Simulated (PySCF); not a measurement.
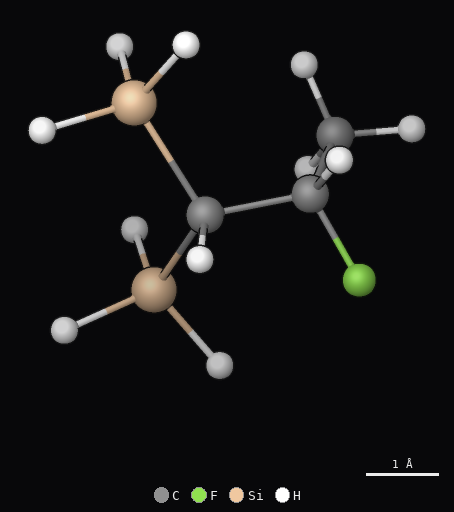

C3H11FSi2, before the relaxation. The picture is a ball-and-stick view, seen at a tilt.

The start comes from GFN2-xTB.

All numbers below come from PBE0-D3(BJ)/def2-SVP geometry optimisation, gas phase (PySCF 2.14.0, density-fitted response routines).

```xyz
17

C     0.8857   -1.5475   -0.5765
C     0.2651   -1.0302    0.7088
F    -0.7273   -1.9306    1.0958
C    -0.3442    0.3585    0.6114
Si   -1.8127    0.4370   -0.6115
Si    0.9763    1.6970    0.3162
H     1.7355   -0.9293   -0.8506
H     1.2227   -2.5724   -0.4335
H     0.1530   -1.5318   -1.3792
H     1.0053   -1.0723    1.5218
H    -0.7719    0.5642    1.6000
H    -2.5678    1.6526   -0.3021
H    -1.3174    0.5233   -1.9898
H    -2.6670   -0.7380   -0.4697
H     1.4260    1.6933   -1.0777
H     0.4013    3.0010    0.6429
H     2.1305    1.4371    1.1838
```

### Predict the outcome.

The atom that moves furthest after the best rigid fit is H14 (0.85 Å). Largest moves by element: H 0.85 Å, F 0.39 Å, C 0.20 Å, Si 0.11 Å. Some distances before and after: Si5–H12 1.464 → 1.497 Å, Si5–H14 1.460 → 1.491 Å, Si6–H17 1.467 → 1.498 Å, Si5–H13 1.467 → 1.493 Å. Among the angles between lasting bonds that change: Si5–C4–Si6 113.9° → 111.3°, C2–C4–H11 105.7° → 108.1°, C2–C4–Si6 112.0° → 114.4°. Among other motions, groups turn about C4–Si5 by about 30°. Over 14 geometry steps the energy falls by 2.66 kcal/mol. Largest force component: 0.72 eV/Å at the start, 0.0059 eV/Å at the end.

Step by step:

```tsv
step	E − E(0), kcal/mol	largest force component, eV/Å
0	0.00	0.7183
1	-1.97	0.0933
2	-2.03	0.0237
3	-2.04	0.0320
4	-2.06	0.0408
5	-2.10	0.0623
6	-2.17	0.0989
7	-2.27	0.1811
8	-2.45	0.1884
9	-2.58	0.0460
10	-2.61	0.0303
11	-2.64	0.0972
12	-2.65	0.0681
13	-2.66	0.0264
14	-2.66	0.0059
```

Final geometry:

```xyz
17

C     1.0755   -1.4735   -0.5589
C     0.2328   -1.1146    0.6443
F    -0.8112   -2.0307    0.7253
C    -0.3609    0.2911    0.6299
Si   -1.8701    0.4445   -0.5164
Si    0.8940    1.6673    0.2999
H     1.9937   -0.8672   -0.5935
H     1.3695   -2.5310   -0.5004
H     0.5207   -1.3188   -1.4958
H     0.8316   -1.2490    1.5630
H    -0.7605    0.5060    1.6388
H    -2.1706    1.8998   -0.6970
H    -1.5826   -0.1361   -1.8619
H    -3.0751   -0.2146    0.0634
H     1.2323    1.7575   -1.1537
H     0.3157    2.9702    0.7423
H     2.1582    1.4111    1.0606
```

After the run, drawn alike:

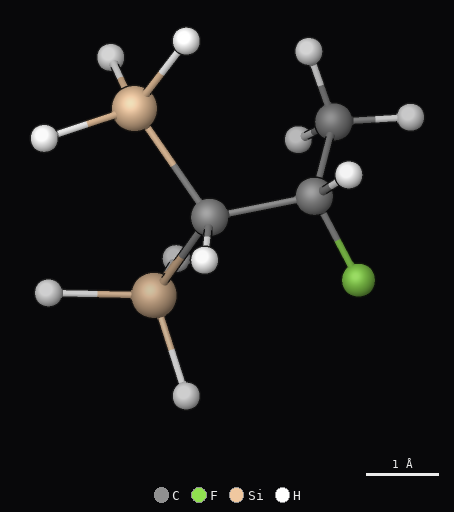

The PBE0-D3(BJ)/def2-SVP geometry optimisation behind this (17 atoms in its input) took 98 s (wall time) on one thread (processor not recorded).
